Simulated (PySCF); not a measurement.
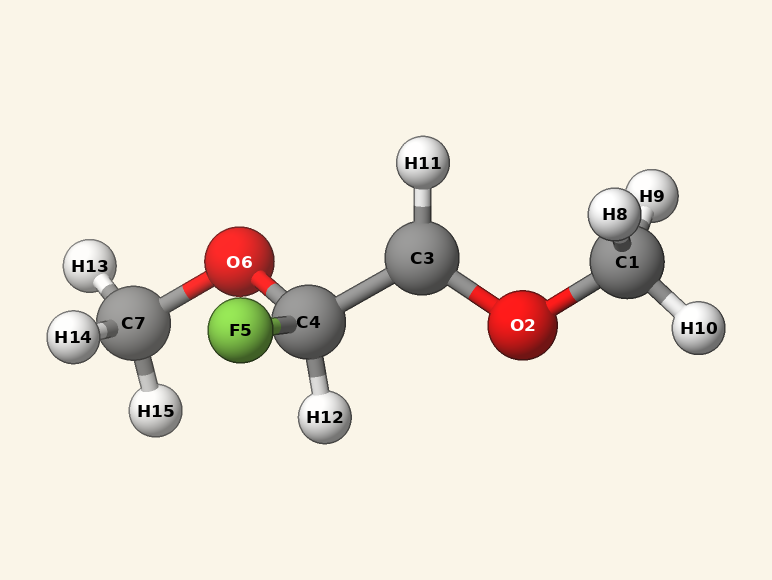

The species is neutral and a spin doublet. The geometry was computed by an optimisation with GFN2-xTB. No frequency run is at hand to confirm it as a minimum. Level of theory: UKS B3LYP, pcH-1 on C F H O, non-relativistic (PySCF 2.14.0). Fermi-contact and spin-dipolar terms alone, no spin-orbit part.

Question. Which nucleus has the largest dipolar (anisotropic) hyperfine coupling?

Answer. 19F at F5: principal values −99.5, −92.4, 191.9 MHz.

List the isotropic and dipolar parts for the nuclei with the largest dipolar parts, one of each equivalent set.

```tsv
atom	isotope	a_iso (MHz)	dipolar part (MHz)
F5	19F	252.0	−99.5, −92.4, 191.9
C3	13C	88.0	−74.2, −73.2, 147.4
O2	17O	−25.4	−73.4, 35.2, 38.2
H11	1H	−57.8	−34.8, −0.8, 35.6
H12	1H	1.4	−6.0, −3.8, 9.8
H9	1H	15.7	−3.9, −3.5, 7.3
H8	1H	15.1	−3.7, −3.3, 7.0
O6	17O	−25.7	−7.0, 3.1, 3.9
```

The PySCF run behind this (15 atoms in its input) took 52 s (wall time) on one thread of Arm Neoverse V1, with a peak memory of 0.9 GiB. The host was shared with other jobs.
